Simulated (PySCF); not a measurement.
# C8H22GaN: geometry relaxation

- system: C8H22GaN (Ga(NHMe2)Et3)
- method: PBE0-D3(BJ)/def2-SVP geometry optimisation, gas phase (PySCF 2.14.0)

It belongs to a series of runs on one base structure; here: donor: NH3 to NHMe2.

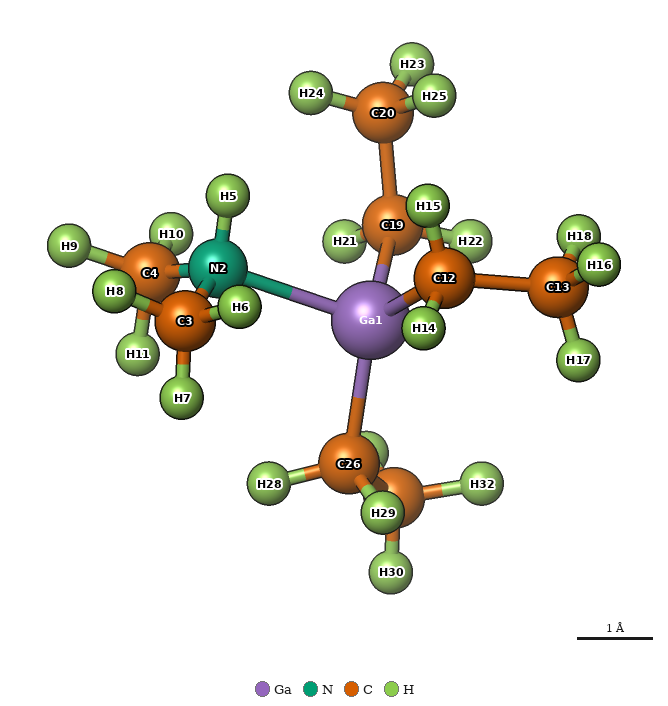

The starting structure (ball-and-stick view, seen at a tilt; atoms are numbered from 1 in the order of the input). Sticks mark near contacts.

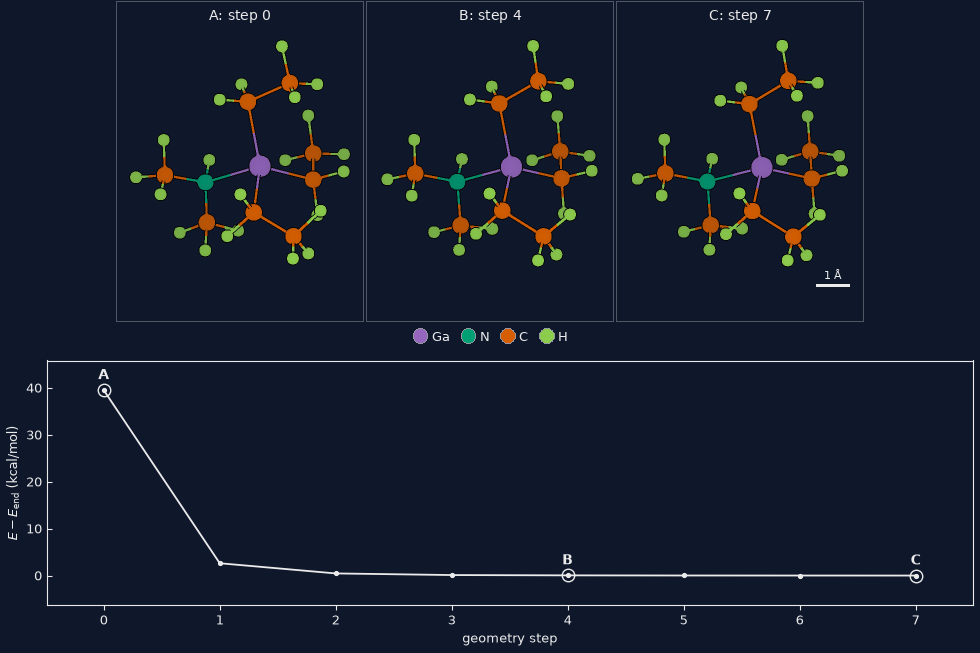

Frames of the relaxation (ball-and-stick view, seen at a tilt) above the curves, on which the letters mark them (steps are counted from 0).

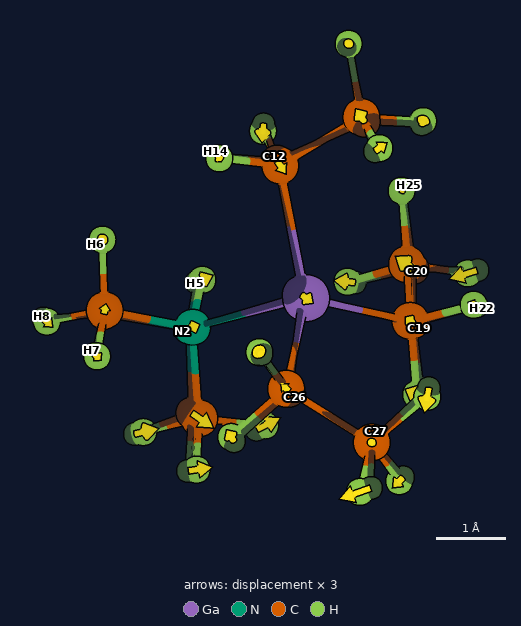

Start (faint) and end (solid) with the displacements as yellow arrows, magnified 3 times (ball-and-stick view, seen at a tilt). The two geometries are laid on each other by the best rigid fit. The largest move after the best rigid fit is that of H30, 0.17 Å. Largest moves by element: H 0.17 Å, C 0.14 Å, Ga 0.08 Å, N 0.07 Å. Among the contacts that change: Ga1–C19 2.147 → 2.006 Å, N2–C4 1.352 → 1.459 Å, C20–H25 1.209 → 1.103 Å, C27–H32 1.195 → 1.103 Å. Among the angles that change: C12–C13–H16 104.6° → 113.2°, C26–C27–H30 121.4° → 113.1°, H23–C20–H24 113.9° → 105.9°. Over 7 geometry steps the energy falls by 39.5 kcal/mol. The largest force component goes from 6.6 to 0.018 eV/Å. (Atoms are counted from 1 in the order of the input.)

The input and output of the run follow.

### Input file
```
{"job": {"xc": "PBE0", "basis": "def2-SVP", "d3": "d3bj", "grid": 1, "maxiter": 40, "shake": 0.03, "kind": "geom"}, "charge": 0, "multiplicity": 1}
Ga     0.123280    -0.191730    -0.353110
N      0.127100    -0.060810     1.880330
C      0.803320    -1.200680     2.398740
C     -1.080240     0.097100     2.467540
H      0.671420     0.774450     2.067140
H      1.848660    -1.212700     1.979040
H      0.363040    -2.110110     2.143320
H      0.993900    -1.136060     3.501600
H     -1.142920     0.191460     3.628130
H     -1.675170     0.965400     2.095540
H     -1.801630    -0.792640     2.240360
C      2.114920    -0.120640    -0.708070
C      2.263180     0.133280    -2.254060
H      2.515800    -1.067000    -0.422550
H      2.615590     0.624050    -0.163560
H      3.412520     0.146200    -2.440430
H      1.874570    -0.650340    -2.817770
H      1.897890     1.074950    -2.525770
C     -0.914000     1.650460    -0.727240
C     -0.264270     2.921200    -0.144800
H     -1.995790     1.667950    -0.407710
H     -0.957490     1.741390    -1.850200
H     -0.646680     3.864460    -0.540530
H     -0.205100     2.891970     0.913940
H      0.896140     2.889800    -0.482880
C     -1.028770    -1.816310    -0.717210
C     -2.096590    -1.689390    -1.724890
H     -1.449240    -2.238210     0.222660
H     -0.306480    -2.663810    -1.093710
H     -2.670850    -2.512530    -2.016320
H     -2.806060    -0.880420    -1.440560
H     -1.624210    -1.338930    -2.765400
```

The first line tells a small driver script what to run in PySCF; the rest is the geometry in Å.

Command:
```bash
OMP_NUM_THREADS=2 python <driver script> task.json out
```

### What the program printed
```
step   0  E = -2296.44673477  max force = 0.127796
step   1  E = -2296.50550294  max force = 0.024491
step   2  E = -2296.50896177  max force = 0.007561
step   3  E = -2296.50951361  max force = 0.002549
step   4  E = -2296.50961761  max force = 0.000915
step   5  E = -2296.50966401  max force = 0.000604
step   6  E = -2296.50967670  max force = 0.000500
step   7  E = -2296.50968479  max force = 0.000349
optimisation converged
```

### Trajectory as extended XYZ (Å, eV, eV/Å), 3 of the 8 frames kept, from step=0 to step=7
```
32
Properties=species:S:1:pos:R:3:forces:R:3 step=0 energy=-62489.49857
Ga    0.1233   -0.1917   -0.3531   -1.0026   1.4113  -0.0136
N     0.1271   -0.0608    1.8803    2.3511  -0.0025  -1.4377
C     0.8033   -1.2007    2.3987    3.8845   1.2615   1.0871
C    -1.0802    0.0971    2.4675   -6.5715  -0.2422   2.4381
H     0.6714    0.7744    2.0671    0.4273   0.1424  -0.2382
H     1.8487   -1.2127    1.9790   -0.7662  -0.1452   0.0829
H     0.3630   -2.1101    2.1433   -1.2660  -1.7977  -0.5121
H     0.9939   -1.1361    3.5016   -0.5479  -0.1391  -0.3528
H    -1.1429    0.1915    3.6281    0.6559  -0.1849  -1.4475
H    -1.6752    0.9654    2.0955    0.5969  -0.2155  -0.0577
H    -1.8016   -0.7926    2.2404    1.2685   1.1648   0.2563
C     2.1149   -0.1206   -0.7081   -2.4679  -0.3408  -2.1679
C     2.2632    0.1333   -2.2541    4.1996  -0.4279   3.1312
H     2.5158   -1.0670   -0.4225    0.6907  -1.1419   0.1404
H     2.6156    0.6240   -0.1636    0.8598   1.4779   1.0271
H     3.4125    0.1462   -2.4404   -1.6380   0.0567  -0.2010
H     1.8746   -0.6503   -2.8178   -1.0781  -1.5808  -1.3648
H     1.8979    1.0750   -2.5258   -0.9295   1.7481  -0.6834
C    -0.9140    1.6505   -0.7272   -0.2366  -0.1759  -0.0818
C    -0.2643    2.9212   -0.1448    3.2362  -1.3954  -2.6765
H    -1.9958    1.6680   -0.4077    0.6040  -0.4357  -0.2161
H    -0.9575    1.7414   -1.8502    0.0421  -0.0699   0.6664
H    -0.6467    3.8645   -0.5405   -0.3146   0.2850   0.1895
H    -0.2051    2.8920    0.9139   -0.2481   0.2903   1.5686
H     0.8961    2.8898   -0.4829   -2.2619   0.3208   0.7057
C    -1.0288   -1.8163   -0.7172    2.2881  -2.2695   0.4762
C    -2.0966   -1.6894   -1.7249    0.8976   3.7501  -2.6611
H    -1.4492   -2.2382    0.2227    0.1549   0.1723  -0.0342
H    -0.3065   -2.6638   -1.0937   -0.9373   1.2437   0.7602
H    -2.6709   -2.5125   -2.0163   -1.0475  -2.1230  -0.0704
H    -2.8061   -0.8804   -1.4406    0.1007  -0.1960  -0.2239
H    -1.6242   -1.3389   -2.7654   -0.9442  -0.4410   1.9109
32
Properties=species:S:1:pos:R:3:forces:R:3 step=4 energy=-62491.20970
Ga    0.0796   -0.1398   -0.3598   -0.0408  -0.0011   0.0279
N     0.1290   -0.0546    1.8137    0.0113  -0.0208  -0.0282
C     0.8493   -1.1949    2.3715   -0.0260   0.0079   0.0120
C    -1.1989    0.1245    2.3918    0.0470  -0.0023  -0.0151
H     0.6764    0.7923    1.9693   -0.0047   0.0055   0.0156
H     1.8549   -1.2431    1.9342    0.0084  -0.0020   0.0110
H     0.3188   -2.1212    2.1076    0.0018   0.0008  -0.0066
H     0.9287   -1.1404    3.4717    0.0133   0.0084  -0.0029
H    -1.1635    0.2219    3.4913   -0.0072  -0.0061  -0.0016
H    -1.6678    1.0191    1.9622   -0.0086   0.0021   0.0065
H    -1.8224   -0.7440    2.1360   -0.0085   0.0081   0.0026
C     2.0511   -0.1094   -0.7303   -0.0036  -0.0067  -0.0318
C     2.3274    0.1584   -2.2096   -0.0044   0.0101  -0.0320
H     2.5187   -1.0661   -0.4363   -0.0066  -0.0050   0.0055
H     2.5437    0.6689   -0.1181   -0.0046   0.0053   0.0095
H     3.4040    0.1968   -2.4529   -0.0033  -0.0036   0.0040
H     1.8838   -0.6201   -2.8536    0.0102  -0.0065   0.0111
H     1.8909    1.1167   -2.5397    0.0128   0.0044   0.0184
C    -0.8593    1.5958   -0.7241   -0.0089  -0.0093  -0.0111
C    -0.1726    2.8251   -0.1375   -0.0311   0.0185   0.0287
H    -1.9116    1.5444   -0.3906   -0.0004   0.0070  -0.0073
H    -0.9209    1.6971   -1.8229    0.0093  -0.0006   0.0051
H    -0.6502    3.7774   -0.4295    0.0051  -0.0063  -0.0121
H    -0.1751    2.8179    0.9687    0.0177  -0.0181  -0.0059
H     0.8837    2.8881   -0.4467    0.0145   0.0080  -0.0068
C    -0.9618   -1.8235   -0.6873   -0.0130   0.0142  -0.0072
C    -2.1030   -1.6473   -1.6886    0.0120  -0.0204   0.0312
H    -1.3712   -2.1969    0.2705    0.0025  -0.0081  -0.0008
H    -0.2750   -2.6155   -1.0339    0.0069   0.0049   0.0051
H    -2.6767   -2.5759   -1.8564    0.0029  -0.0018  -0.0078
H    -2.8224   -0.8811   -1.3556    0.0021   0.0075  -0.0078
H    -1.7319   -1.3189   -2.6734   -0.0062   0.0061  -0.0093
32
Properties=species:S:1:pos:R:3:forces:R:3 step=7 energy=-62491.21153
Ga    0.0588   -0.1376   -0.3632    0.0062  -0.0055  -0.0120
N     0.1365   -0.0498    1.8059   -0.0004   0.0095   0.0179
C     0.8586   -1.1864    2.3685    0.0058  -0.0008  -0.0060
C    -1.1858    0.1340    2.3939   -0.0073  -0.0001   0.0002
H     0.6848    0.7973    1.9593    0.0001  -0.0008  -0.0076
H     1.8634   -1.2382    1.9294   -0.0013  -0.0002  -0.0028
H     0.3273   -2.1146    2.1135    0.0005   0.0011   0.0021
H     0.9447   -1.1213    3.4676   -0.0033  -0.0021   0.0007
H    -1.1435    0.2216    3.4939    0.0009  -0.0004   0.0009
H    -1.6527    1.0353    1.9760    0.0017   0.0014   0.0007
H    -1.8192   -0.7269    2.1363    0.0005  -0.0010  -0.0023
C     2.0309   -0.1203   -0.7387    0.0023   0.0049   0.0069
C     2.3329    0.1654   -2.2093    0.0021   0.0005   0.0091
H     2.4824   -1.0864   -0.4492    0.0001   0.0000  -0.0058
H     2.5248    0.6438   -0.1089    0.0008  -0.0058   0.0005
H     3.4139    0.1864   -2.4345    0.0005  -0.0011  -0.0015
H     1.8858   -0.5955   -2.8711   -0.0037   0.0033  -0.0029
H     1.9217    1.1387   -2.5261   -0.0024  -0.0016  -0.0047
C    -0.8686    1.6037   -0.7269   -0.0018   0.0020   0.0076
C    -0.1683    2.8254   -0.1390    0.0042  -0.0057  -0.0063
H    -1.9217    1.5644   -0.3947   -0.0014   0.0009  -0.0040
H    -0.9262    1.7068   -1.8256    0.0037  -0.0016  -0.0017
H    -0.6441    3.7818   -0.4192   -0.0035   0.0015   0.0060
H    -0.1522    2.8068    0.9667   -0.0008   0.0032   0.0011
H     0.8842    2.8859   -0.4631   -0.0015   0.0002  -0.0024
C    -0.9751   -1.8268   -0.6813    0.0028  -0.0040   0.0089
C    -2.1146   -1.6700   -1.6861   -0.0040   0.0014  -0.0059
H    -1.3807   -2.2042    0.2766   -0.0016   0.0030   0.0000
H    -0.2760   -2.6102   -1.0231   -0.0002  -0.0016  -0.0007
H    -2.6750   -2.6067   -1.8542    0.0003   0.0023   0.0015
H    -2.8450   -0.9109   -1.3602   -0.0012  -0.0024   0.0028
H    -1.7460   -1.3395   -2.6715    0.0020  -0.0006  -0.0003
```

### Key numbers

```tsv
quantity	value
outcome	converged
total energy	−2296.509685 hartree
dipole moment	4.47 D
point group	C1
hardware	2 CPU threads, shared host
wall time	2.2 min (CPU time 5.4 min)
peak memory	1.8 GiB
```

Hardware: 2 threads of AMD EPYC 9R45. The machine was shared with other jobs.
